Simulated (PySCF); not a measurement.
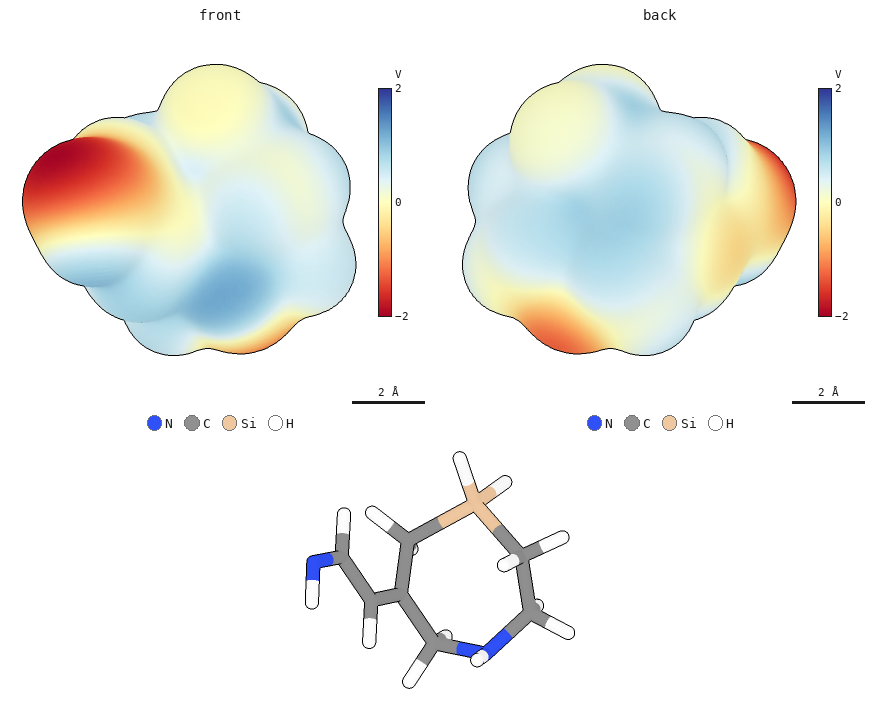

The picture shows: C7H14N2Si (SMILES [H]/N=C\C=C1\CNCC[SiH2]C1). The molecular electrostatic potential painted on the density surface at 0.001 e/bohr³, seen from the front and from behind; red is negative and blue positive. The bare structure is drawn below in the same view.

Geometry: GFN2-xTB.

All numbers below come from PBE0/pcSseg-1, SCF density, gas phase, non-relativistic in PySCF.

```xyz
24

N     3.4437    0.7834   -1.8933
C     2.5412    0.7988   -1.0058
C     1.7901   -0.3294   -0.5064
C     0.8418   -0.2976    0.4459
C     0.0549   -1.5550    0.7401
N    -0.9535   -1.8644   -0.2600
C    -2.0970   -0.9855   -0.3323
C    -1.8507    0.4089   -0.9452
Si   -1.1021    1.6963    0.2390
C     0.3966    0.9217    1.1615
H     3.6440   -0.1467   -2.2651
H     2.3076    1.7779   -0.5978
H     2.0289   -1.2839   -0.9674
H     0.7312   -2.4155    0.7814
H    -0.4559   -1.4740    1.7031
H    -0.5208   -1.9466   -1.1750
H    -2.8413   -1.5101   -0.9419
H    -2.5079   -0.8882    0.6766
H    -1.2110    0.2884   -1.8236
H    -2.8032    0.7906   -1.3160
H    -0.6382    2.8528   -0.5310
H    -2.1037    2.0864    1.2392
H     1.1965    1.6541    1.2394
H     0.0969    0.6574    2.1755
```

Where is the surface potential most negative and most positive?

The most negative region (about −1.9 V, or −44 kcal/mol for a unit charge) lies over N1, the most positive (about +1.2 V, or +28 kcal/mol for a unit charge) over H16. N1 is a likely acceptor of a hydrogen bond.

What dipole moment does the calculation give?

Its dipole moment is 2.79 D.

Timing: the PBE0/pcSseg-1 NMR shielding run behind this (24 atoms in its input) needed 2.2 min on one thread of Arm Neoverse N1, with a peak memory of 1.1 GiB. The host was shared with other jobs.
